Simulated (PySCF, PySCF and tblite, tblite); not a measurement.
# tert-butyl vinyl ether (C₆H₁₂O): conformers and averaged spectra

Which conformers does tert-butyl vinyl ether (C₆H₁₂O) (`C=COC(C)(C)C`) populate, and what do their averaged NMR parameters look like?

Computed with tblite 0.8.0 (tight binding) and PySCF 2.14.0 (DFT, with response routines of our own); each step states its level. Atoms count from 0 throughout.

### Step 1. The starting structure

19 atoms, charge 0, multiplicity 1; geometry from: MMFF94s geometry.

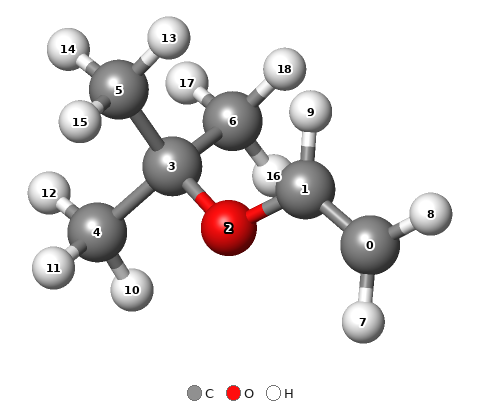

The starting geometry (carbon grey, oxygen red, hydrogen white), atoms numbered.

### Step 2. GFN2-xTB relaxation, conformer 1

Job settings and geometry (Å):

```
{"job": {"xc": "GFN2-xTB", "basis": "xTB", "kind": "relax"}, "charge": 0, "multiplicity": 1}
C      2.937700     0.229500     0.938500
C      1.592000     0.251800     0.875200
O      0.929500    -0.421000    -0.090400
C     -0.489400    -0.150000    -0.259500
C     -0.906800    -0.976300    -1.476900
C     -1.292500    -0.662700     0.956100
C     -0.768400     1.328500    -0.537000
H      3.514200    -0.303000     0.201900
H      3.467600     0.753400     1.724800
H      0.995800     0.770600     1.620200
H     -0.336000    -0.668600    -2.368800
H     -0.698600    -2.043300    -1.333800
H     -1.976900    -0.859600    -1.696800
H     -1.068300    -0.078800     1.856800
H     -2.369400    -0.594500     0.779400
H     -1.031900    -1.700600     1.201700
H     -0.144000     1.693000    -1.353900
H     -1.821500     1.484600    -0.793700
H     -0.543000     1.956400     0.340800
```

Launch:

```bash
$ OMP_NUM_THREADS=1 python ens_run.py task.json out
```

This one command runs the whole study; its stages follow in the order run.

Standard output:

```text
step      E/eV     max force
  0    -625.97486    1.348
  1    -626.01265    1.179
  2    -626.02947    0.250
  3    -626.03558    0.272
  4    -626.04200    0.147
  5    -626.04434    0.119
  6    -626.04691    0.086
  7    -626.04807    0.078
  8    -626.04888    0.069
  9    -626.04935    0.058
 10    -626.04968    0.034
 11    -626.04968    0.034
 12    -626.04979    0.032
 13    -626.04999    0.026
 14    -626.05009    0.029
 15    -626.05035    0.058
 16    -626.05056    0.054
 17    -626.05072    0.027
 18    -626.05084    0.023
 19    -626.05093    0.030
 20    -626.05102    0.028
 21    -626.05111    0.023
 22    -626.05119    0.024
 23    -626.05127    0.020
 24    -626.05134    0.018
 25    -626.05140    0.019
 26    -626.05145    0.015
 27    -626.05150    0.020
 28    -626.05157    0.025
 29    -626.05166    0.024
 30    -626.05176    0.023
 31    -626.05187    0.030
 32    -626.05199    0.030
 33    -626.05212    0.030
 34    -626.05224    0.030
 35    -626.05235    0.023
 36    -626.05246    0.031
 37    -626.05261    0.033
 38    -626.05281    0.041
 39    -626.05303    0.040
 40    -626.05319    0.020
 41    -626.05328    0.020
 42    -626.05335    0.018
 43    -626.05342    0.019
 44    -626.05346    0.014
 45    -626.05350    0.017
 46    -626.05354    0.019
 47    -626.05359    0.023
 48    -626.05364    0.021
 49    -626.05369    0.016
 50    -626.05375    0.018
 51    -626.05382    0.025
 52    -626.05395    0.041
 53    -626.05409    0.042
 54    -626.05419    0.023
 55    -626.05425    0.017
 56    -626.05430    0.016
 57    -626.05435    0.020
 58    -626.05440    0.019
 59    -626.05445    0.017
 60    -626.05448    0.018
 61    -626.05452    0.013
 62    -626.05455    0.014
 63    -626.05458    0.012
 64    -626.05460    0.011
 65    -626.05461    0.010
 66    -626.05462    0.008
 67    -626.05463    0.007
 68    -626.05464    0.007
 69    -626.05465    0.007
 70    -626.05466    0.007
 71    -626.05467    0.010
 72    -626.05468    0.007
 73    -626.05469    0.008
 74    -626.05469    0.005
 75    -626.05469    0.004
 76    -626.05470    0.003
```

The energy fell by 0.080 eV, and the atoms moved 0.10 Å (root mean square).

**GFN2-xTB relaxation, conformer 2**

Job settings and geometry (Å):

```
{"job": {"xc": "GFN2-xTB", "basis": "xTB", "kind": "relax"}, "charge": 0, "multiplicity": 1}
C      1.566900    -1.912200     0.602000
C      0.217800    -1.939000     0.609600
O     -0.688300    -0.997200     0.322400
C     -0.410400     0.353900    -0.119500
C     -1.801600     0.979300    -0.301000
C      0.315800     1.157800     0.962800
C      0.311500     0.383900    -1.468100
H      2.144200    -1.037700     0.327300
H      2.124900    -2.798400     0.885200
H     -0.307000    -2.849600     0.915500
H     -2.380100     0.952800     0.622200
H     -1.734800     2.018800    -0.640200
H     -2.389100     0.421000    -1.037700
H     -0.175500     1.056300     1.932500
H      1.348500     0.836300     1.112200
H      0.355500     2.223000     0.716300
H      1.342600     0.028300    -1.394500
H     -0.197900    -0.269100    -2.191200
H      0.347100     1.401300    -1.863300
```

Standard output:

```text
step      E/eV     max force
  0    -625.94774    1.618
  1    -625.97735    1.217
  2    -625.99488    0.308
  3    -626.00179    0.240
  4    -626.00971    0.217
  5    -626.01262    0.199
  6    -626.01542    0.126
  7    -626.01716    0.127
  8    -626.01851    0.111
  9    -626.01917    0.072
 10    -626.01948    0.036
 11    -626.01948    0.036
 12    -626.01957    0.028
 13    -626.01981    0.037
 14    -626.01990    0.032
 15    -626.02013    0.033
 16    -626.02026    0.031
 17    -626.02040    0.029
 18    -626.02050    0.026
 19    -626.02058    0.017
 20    -626.02063    0.015
 21    -626.02068    0.015
 22    -626.02071    0.016
 23    -626.02074    0.012
 24    -626.02075    0.008
 25    -626.02076    0.006
 26    -626.02076    0.006
 27    -626.02077    0.006
 28    -626.02077    0.005
 29    -626.02078    0.006
 30    -626.02079    0.007
 31    -626.02080    0.009
 32    -626.02082    0.010
 33    -626.02084    0.015
 34    -626.02086    0.016
 35    -626.02087    0.012
 36    -626.02088    0.008
 37    -626.02089    0.008
 38    -626.02090    0.011
 39    -626.02091    0.012
 40    -626.02092    0.011
 41    -626.02093    0.008
 42    -626.02094    0.008
 43    -626.02095    0.010
 44    -626.02096    0.010
 45    -626.02097    0.009
 46    -626.02099    0.009
 47    -626.02100    0.007
 48    -626.02100    0.007
 49    -626.02100    0.004
 50    -626.02101    0.003
```

Gain 0.073 eV; displacement 0.04 Å root mean square.

### Step 3. DFT optimisation, start 1: PBE0-D3(BJ)/def2-SVP

Job settings and geometry (Å):

```
{"job": {"kind": "geom", "xc": "PBE0", "basis": "def2-SVP", "d3": "d3bj", "grid": 1, "maxiter": 40}, "charge": 0, "multiplicity": 1}
C      2.899279     0.148454     0.986538
C      1.590538     0.282629     0.839220
O      0.917834    -0.328356    -0.164003
C     -0.277435     0.271659    -0.670206
C     -1.104945    -0.912626    -1.176034
C     -1.041657     1.002268     0.439657
C      0.035410     1.221795    -1.831493
H      3.478163    -0.453073     0.310065
H      3.414711     0.638850     1.789784
H      1.012924     0.890897     1.525992
H     -0.548450    -1.450829    -1.938354
H     -1.309787    -1.595290    -0.355954
H     -2.044733    -0.567321    -1.596627
H     -0.499953     1.879423     0.785679
H     -2.011095     1.323518     0.068875
H     -1.191636     0.333919     1.284611
H      0.611010     0.697776    -2.591187
H     -0.889572     1.579800    -2.275017
H      0.610630     2.081821    -1.496500
```

Standard output:

```text
step      E/eV     max force
  0     -8448.36096   0.7765
  1     -8448.46896   0.2946
  2     -8448.47874   0.7672
  3     -8448.46926   0.8389
  4     -8448.48839   0.2434
  5     -8448.49469   0.0918
  6     -8448.49729   0.3618
  7     -8448.49970   0.2805
  8     -8448.50424   0.1132
  9     -8448.50728   0.2194
 10     -8448.50864   0.1225
 11     -8448.51048   0.3346
 12     -8448.51343   0.1244
 13     -8448.51538   0.1346
 14     -8448.51608   0.3123
 15     -8448.51829   0.0607
 16     -8448.51899   0.1721
 17     -8448.52061   0.0977
 18     -8448.52130   0.1828
 19     -8448.52202   0.1580
 20     -8448.52269   0.1067
 21     -8448.51935   0.3647
 22     -8448.52311   0.0405
 23     -8448.52324   0.0420
 24     -8448.52341   0.0363
 25     -8448.52345   0.1089
 26     -8448.52356   0.0203
```

It took 12 min on 1 thread of Intel Xeon at 2.50GHz, shared host; peak memory 0.65 GiB.

Gain 0.163 eV; displacement 0.37 Å root mean square.

### Step 4. DFT optimisation, start 2: PBE0-D3(BJ)/def2-SVP

Job settings and geometry (Å):

```
{"job": {"kind": "geom", "xc": "PBE0", "basis": "def2-SVP", "d3": "d3bj", "grid": 1, "maxiter": 40}, "charge": 0, "multiplicity": 1}
C      1.555124    -1.878363     0.593774
C      0.231019    -1.901483     0.605951
O     -0.708388    -0.979974     0.315272
C     -0.524123     0.096397    -0.612329
C     -1.468787     1.182371    -0.082296
C      0.912954     0.625636    -0.585872
C     -0.957091    -0.297461    -2.027757
H      2.155321    -1.031104     0.321034
H      2.093877    -2.764140     0.875470
H     -0.283780    -2.811019     0.898284
H     -1.189209     1.451344     0.932733
H     -1.421437     2.066656    -0.710763
H     -2.489165     0.808994    -0.068952
H      1.204835     0.839835     0.439763
H      1.615642    -0.090919    -0.998093
H      0.973117     1.542627    -1.165929
H     -0.289800    -1.032837    -2.464968
H     -1.959257    -0.719188    -1.999131
H     -0.965822     0.583825    -2.663558
```

Standard output:

```text
step      E/eV     max force
  0     -8448.07452   1.0470
  1     -8448.25801   0.3703
  2     -8448.31276   0.3285
  3     -8448.32819   0.5234
  4     -8448.34297   0.4948
  5     -8448.34574   0.5023
  6     -8448.34244   0.7951
  7     -8448.36315   0.3814
  8     -8448.37454   0.2171
  9     -8448.38319   0.5922
 10     -8448.38269   0.7172
 11     -8448.40738   0.5719
 12     -8448.40558   0.9973
 13     -8448.41842   0.2131
 14     -8448.42744   0.2843
 15     -8448.43481   0.4055
 16     -8448.44173   0.4110
 17     -8448.45398   0.2201
 18     -8448.46047   0.4022
 19     -8448.46556   0.3655
 20     -8448.46314   0.5991
 21     -8448.47013   0.1515
 22     -8448.47085   0.1944
 23     -8448.47209   0.0606
 24     -8448.47229   0.0495
 25     -8448.47258   0.0404
 26     -8448.47269   0.0244
```

It took 12 min on 1 thread of Intel Xeon at 2.50GHz, shared host; peak memory 0.67 GiB.

Relaxing gained 0.398 eV and moved the atoms by 0.57 Å on average (rms).

### Step 5. Shieldings, conformer 1: PBE0/pcSseg-1 in chloroform

Job settings and geometry (Å):

```
{"job": {"xc": "PBE0", "basis": "pcSseg-1", "solvent": "chloroform", "kind": "nmr", "pop": true}, "charge": 0, "multiplicity": 1}
C      2.923833     0.023711     1.010418
C      1.747638     0.475298     0.568273
O      0.853826    -0.312820    -0.052721
C     -0.336995     0.266747    -0.606682
C     -1.061679    -0.921256    -1.220763
C     -1.185692     0.895299     0.495675
C      0.025532     1.285658    -1.683616
H      3.213880    -1.020198     0.873352
H      3.606481     0.701486     1.522691
H      1.460979     1.525339     0.708608
H     -0.428094    -1.396921    -1.983324
H     -1.285455    -1.669269    -0.446434
H     -2.004092    -0.604244    -1.690260
H     -0.688095     1.761302     0.957107
H     -2.144182     1.245329     0.084815
H     -1.393077     0.156414     1.283892
H      0.666226     0.819932    -2.446857
H     -0.883095     1.664395    -2.174499
H      0.563298     2.149114    -1.264629
```

Standard output:

```text
coarse grid: 15048 points
cycle   1  E = -310.5195730403  dE =  6.524e-01  |g| = 6.145e-01  |ddm| = 3.604e+00
cycle   2  E = -310.4878373942  dE =  3.174e-02  |g| = 7.563e-01  |ddm| = 9.802e-01
cycle   3  E = -310.5995778836  dE = -1.117e-01  |g| = 1.034e-01  |ddm| = 5.705e-01
cycle   4  E = -310.6013884158  dE = -1.811e-03  |g| = 3.179e-02  |ddm| = 7.831e-02
cycle   5  E = -310.6015727501  dE = -1.843e-04  |g| = 1.216e-02  |ddm| = 2.961e-02
cycle   6  E = -310.6016081778  dE = -3.543e-05  |g| = 2.633e-03  |ddm| = 1.087e-02
cycle   7  E = -310.6016097521  dE = -1.574e-06  |g| = 3.780e-04  |ddm| = 2.190e-03
final grid: 142920 points
cycle   8  E = -310.6560212311  dE = -4.446e-05  |g| = 1.204e-02  |ddm| = 3.319e-02
cycle   9  E = -310.6559941055  dE =  2.713e-05  |g| = 1.725e-02  |ddm| = 1.888e-02
cycle  10  E = -310.6560509061  dE = -5.680e-05  |g| = 2.017e-03  |ddm| = 1.126e-02
cycle  11  E = -310.6560517872  dE = -8.811e-07  |g| = 2.712e-04  |ddm| = 1.812e-03
cycle  12  E = -310.6560517992  dE = -1.206e-08  |g| = 1.617e-04  |ddm| = 3.638e-04
cycle  13  E = -310.6560518057  dE = -6.446e-09  |g| = 2.547e-05  |ddm| = 1.285e-04
cycle  14  E = -310.6560518058  dE = -1.346e-10  |g| = 8.421e-06  |ddm| = 2.341e-05
converged SCF energy = -310.6560518058

GIAO shielding tensors (ppm)
atom      isotropic    diamagn.    paramagn.     s11        s22        s33       span
  0 C       94.222     255.384    -161.162     -5.298    126.152    161.811    167.109
  1 C       30.109     255.926    -225.817    -81.401     56.378    115.350    196.751
  2 O      167.483     402.754    -235.271     95.398    173.681    233.371    137.973
  3 C      109.707     241.882    -132.175     85.999     88.280    154.842     68.843
  4 C      152.537     248.370     -95.832    134.107    138.982    184.523     50.416
  5 C      158.184     250.017     -91.833    139.601    149.233    185.718     46.118
  6 C      157.276     248.802     -91.525    140.279    146.776    184.773     44.494
  7 H       26.782      31.123      -4.341     23.936     24.773     31.637      7.700
  8 H       27.049      28.571      -1.522     24.758     25.487     30.903      6.145
  9 H       24.535      32.550      -8.015     21.634     22.116     29.855      8.221
 10 H       29.880      30.891      -1.011     26.554     27.681     35.404      8.850
 11 H       29.867      31.106      -1.239     26.581     27.634     35.385      8.804
 12 H       30.232      30.493      -0.261     26.653     28.036     36.008      9.354
 13 H       29.649      31.915      -2.266     25.618     28.572     34.757      9.139
 14 H       30.248      31.051      -0.803     26.744     27.957     36.044      9.300
 15 H       30.196      31.646      -1.450     26.757     27.732     36.099      9.342
 16 H       30.160      30.399      -0.239     26.825     27.718     35.937      9.112
 17 H       30.258      30.017       0.240     26.763     27.913     36.098      9.335
 18 H       29.768      30.907      -1.139     25.834     28.654     34.816      8.982
```

Wall time 86 s (1 thread of Intel Xeon at 2.50GHz, shared host); peak memory 1.1 GiB.

In short: HOMO -6.46 eV, LUMO 0.88 eV; dipole 2.60 D.

The fields below are evaluated on a grid from the run's orbitals.

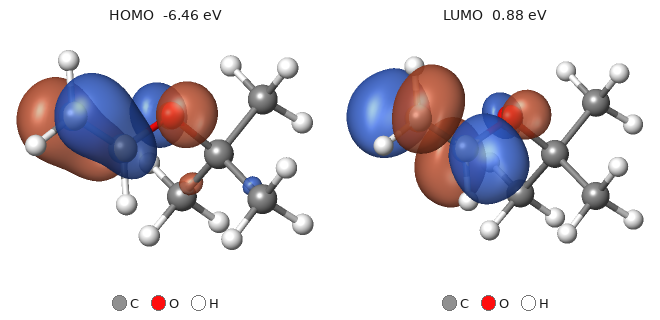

PBE0/pcSseg-1 orbitals near the gap, drawn at the value that encloses 70 % of each; the two colours are the two signs.

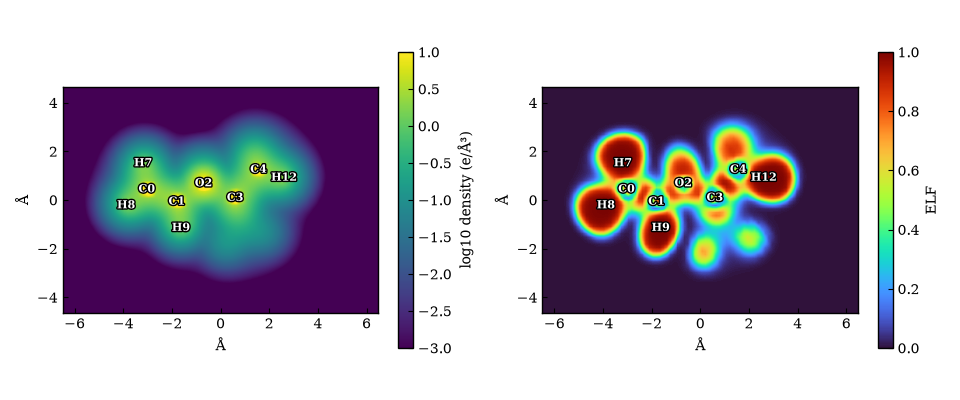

Density (left) and ELF (right) in a plane through or near 9 of the atoms.

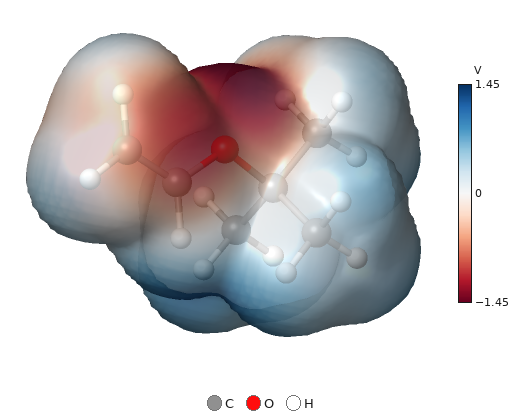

Electrostatic potential on the surface of density 0.002 e/bohr³; red is low, blue high. It runs from -1.45 V near O2 to 1.07 V near H9.

### Step 6. Single-point energy, conformer 1: B3LYP/def2-TZVP in chloroform

Changed since step 5:

```diff
@@ -1,2 +1,2 @@
-{"job": {"xc": "PBE0", "basis": "pcSseg-1", "solvent": "chloroform", "kind": "nmr", "pop": true}, "charge": 0, "multiplicity": 1}
+{"job": {"xc": "B3LYP", "basis": "def2-TZVP", "solvent": "chloroform", "kind": "sp"}, "charge": 0, "multiplicity": 1}
 C      2.923833     0.023711     1.010418
```

Standard output:

```text
coarse grid: 15048 points
cycle   1  E = -311.0878885989  dE =  5.984e-01  |g| = 7.278e-01  |ddm| = 3.013e+00
cycle   2  E = -311.0025337308  dE =  8.535e-02  |g| = 9.949e-01  |ddm| = 1.414e+00
cycle   3  E = -311.1953997140  dE = -1.929e-01  |g| = 1.559e-01  |ddm| = 9.872e-01
cycle   4  E = -311.1994889452  dE = -4.089e-03  |g| = 4.874e-02  |ddm| = 1.138e-01
cycle   5  E = -311.1999167265  dE = -4.278e-04  |g| = 1.915e-02  |ddm| = 4.078e-02
cycle   6  E = -311.2000053547  dE = -8.863e-05  |g| = 3.600e-03  |ddm| = 1.444e-02
cycle   7  E = -311.2000082830  dE = -2.928e-06  |g| = 3.999e-04  |ddm| = 3.159e-03
final grid: 142920 points
cycle   8  E = -311.1928225436  dE = -9.402e-05  |g| = 7.482e-03  |ddm| = 1.037e-01
cycle   9  E = -311.1928150452  dE =  7.498e-06  |g| = 9.483e-03  |ddm| = 1.209e-02
cycle  10  E = -311.1928353282  dE = -2.028e-05  |g| = 1.414e-03  |ddm| = 6.350e-03
cycle  11  E = -311.1928356497  dE = -3.215e-07  |g| = 4.354e-04  |ddm| = 1.324e-03
cycle  12  E = -311.1928356850  dE = -3.523e-08  |g| = 1.400e-04  |ddm| = 4.636e-04
cycle  13  E = -311.1928356896  dE = -4.661e-09  |g| = 3.681e-05  |ddm| = 1.141e-04
cycle  14  E = -311.1928356899  dE = -2.977e-10  |g| = 8.214e-06  |ddm| = 2.810e-05
converged SCF energy = -311.1928356899
```

It took 57 s on 1 thread of Intel Xeon at 2.50GHz, shared host; peak memory 1.2 GiB.

This run: HOMO -6.22 eV, LUMO 0.53 eV; dipole 2.54 D.

### Step 7. Shieldings, conformer 2: PBE0/pcSseg-1 in chloroform

Job settings and geometry (Å):

```
{"job": {"xc": "PBE0", "basis": "pcSseg-1", "solvent": "chloroform", "kind": "nmr", "pop": false}, "charge": 0, "multiplicity": 1}
C      1.283982    -2.271910     0.026217
C      0.231786    -1.825806     0.724410
O     -0.561683    -0.758079     0.571010
C     -0.437420     0.217637    -0.477307
C     -1.581081     1.180331    -0.182529
C      0.894574     0.955090    -0.375179
C     -0.647338    -0.423546    -1.846364
H      1.698180    -1.786000    -0.855931
H      1.765810    -3.189952     0.365037
H     -0.104781    -2.389103     1.602962
H     -1.462809     1.611617     0.821960
H     -1.601617     1.997134    -0.918689
H     -2.543022     0.648245    -0.216708
H      1.015795     1.372610     0.635516
H      1.754374     0.305482    -0.580151
H      0.915297     1.785517    -1.096499
H      0.151624    -1.126617    -2.113412
H     -1.601992    -0.970200    -1.862819
H     -0.684650     0.358747    -2.618892
```

Standard output:

```text
coarse grid: 15048 points
cycle   1  E = -310.5188766944  dE =  6.543e-01  |g| = 6.012e-01  |ddm| = 3.596e+00
cycle   2  E = -310.4929711523  dE =  2.591e-02  |g| = 7.252e-01  |ddm| = 9.596e-01
cycle   3  E = -310.5952356783  dE = -1.023e-01  |g| = 1.077e-01  |ddm| = 5.709e-01
cycle   4  E = -310.5971867561  dE = -1.951e-03  |g| = 3.456e-02  |ddm| = 8.951e-02
cycle   5  E = -310.5974158323  dE = -2.291e-04  |g| = 1.182e-02  |ddm| = 3.387e-02
cycle   6  E = -310.5974488495  dE = -3.302e-05  |g| = 2.926e-03  |ddm| = 1.053e-02
cycle   7  E = -310.5974507838  dE = -1.934e-06  |g| = 3.297e-04  |ddm| = 2.167e-03
final grid: 142920 points
cycle   8  E = -310.6524356030  dE = -5.137e-05  |g| = 1.246e-02  |ddm| = 3.778e-02
cycle   9  E = -310.6524037312  dE =  3.187e-05  |g| = 1.823e-02  |ddm| = 2.062e-02
cycle  10  E = -310.6524672995  dE = -6.357e-05  |g| = 2.223e-03  |ddm| = 1.262e-02
cycle  11  E = -310.6524683913  dE = -1.092e-06  |g| = 3.026e-04  |ddm| = 2.095e-03
cycle  12  E = -310.6524684086  dE = -1.727e-08  |g| = 1.497e-04  |ddm| = 3.740e-04
cycle  13  E = -310.6524684140  dE = -5.388e-09  |g| = 2.899e-05  |ddm| = 1.206e-04
cycle  14  E = -310.6524684142  dE = -1.812e-10  |g| = 8.833e-06  |ddm| = 2.525e-05
converged SCF energy = -310.6524684142

GIAO shielding tensors (ppm)
atom      isotropic    diamagn.    paramagn.     s11        s22        s33       span
  0 C       94.077     259.933    -165.855      3.117    116.095    163.019    159.902
  1 C       28.252     249.057    -220.805    -82.855     64.211    103.401    186.256
  2 O      156.378     402.369    -245.991     84.811    129.086    255.237    170.426
  3 C      108.210     242.629    -134.419     84.508     85.902    154.220     69.712
  4 C      150.260     248.308     -98.047    131.099    135.297    184.385     53.286
  5 C      160.371     250.486     -90.115    139.890    155.698    185.525     45.635
  6 C      160.387     249.041     -88.654    139.960    155.764    185.436     45.476
  7 H       26.963      33.970      -7.008     23.866     25.456     31.566      7.700
  8 H       27.111      28.729      -1.618     25.583     26.018     29.733      4.150
  9 H       24.890      29.495      -4.606     20.792     26.750     27.126      6.334
 10 H       29.852      30.779      -0.927     26.453     27.721     35.383      8.929
 11 H       30.196      30.489      -0.294     26.799     27.946     35.842      9.043
 12 H       29.847      30.571      -0.724     26.438     27.727     35.376      8.937
 13 H       30.213      31.913      -1.700     26.897     27.733     36.009      9.112
 14 H       28.887      33.031      -4.144     23.733     29.091     33.836     10.103
 15 H       30.270      31.591      -1.321     26.810     28.021     35.978      9.168
 16 H       28.856      31.764      -2.908     23.680     29.069     33.817     10.137
 17 H       30.222      30.520      -0.298     26.904     27.734     36.027      9.123
 18 H       30.269      30.489      -0.220     26.811     28.038     35.958      9.147
```

It took 51 s on 1 thread of Intel Xeon at 2.50GHz, shared host; peak memory 1.2 GiB.

This run: HOMO -6.55 eV, LUMO 0.91 eV; dipole 1.51 D.

### Step 8. Single-point energy, conformer 2: B3LYP/def2-TZVP in chloroform

Changed since step 7:

```diff
@@ -1,2 +1,2 @@
-{"job": {"xc": "PBE0", "basis": "pcSseg-1", "solvent": "chloroform", "kind": "nmr", "pop": false}, "charge": 0, "multiplicity": 1}
+{"job": {"xc": "B3LYP", "basis": "def2-TZVP", "solvent": "chloroform", "kind": "sp"}, "charge": 0, "multiplicity": 1}
 C      1.283982    -2.271910     0.026217
```

Standard output:

```text
coarse grid: 15048 points
cycle   1  E = -311.0862939715  dE =  6.001e-01  |g| = 7.163e-01  |ddm| = 3.010e+00
cycle   2  E = -311.0092999608  dE =  7.699e-02  |g| = 9.644e-01  |ddm| = 1.349e+00
cycle   3  E = -311.1895314981  dE = -1.802e-01  |g| = 1.631e-01  |ddm| = 9.385e-01
cycle   4  E = -311.1940931885  dE = -4.562e-03  |g| = 5.050e-02  |ddm| = 1.255e-01
cycle   5  E = -311.1945754124  dE = -4.822e-04  |g| = 1.810e-02  |ddm| = 4.218e-02
cycle   6  E = -311.1946514452  dE = -7.603e-05  |g| = 4.343e-03  |ddm| = 1.324e-02
cycle   7  E = -311.1946556322  dE = -4.187e-06  |g| = 3.885e-04  |ddm| = 3.143e-03
final grid: 142920 points
cycle   8  E = -311.1882239691  dE = -1.065e-04  |g| = 7.978e-03  |ddm| = 1.062e-01
cycle   9  E = -311.1882142248  dE =  9.744e-06  |g| = 1.045e-02  |ddm| = 1.291e-02
cycle  10  E = -311.1882382520  dE = -2.403e-05  |g| = 1.751e-03  |ddm| = 6.949e-03
cycle  11  E = -311.1882387735  dE = -5.215e-07  |g| = 4.781e-04  |ddm| = 1.609e-03
cycle  12  E = -311.1882388199  dE = -4.645e-08  |g| = 1.367e-04  |ddm| = 5.161e-04
cycle  13  E = -311.1882388242  dE = -4.282e-09  |g| = 4.187e-05  |ddm| = 1.169e-04
cycle  14  E = -311.1882388246  dE = -3.978e-10  |g| = 6.120e-06  |ddm| = 3.052e-05
converged SCF energy = -311.1882388246
```

It took 59 s on 1 thread of Intel Xeon at 2.50GHz, shared host; peak memory 1.2 GiB.

Key values: HOMO -6.31 eV, LUMO 0.57 eV; dipole 1.48 D.

(Continued in part 2 of 2.)
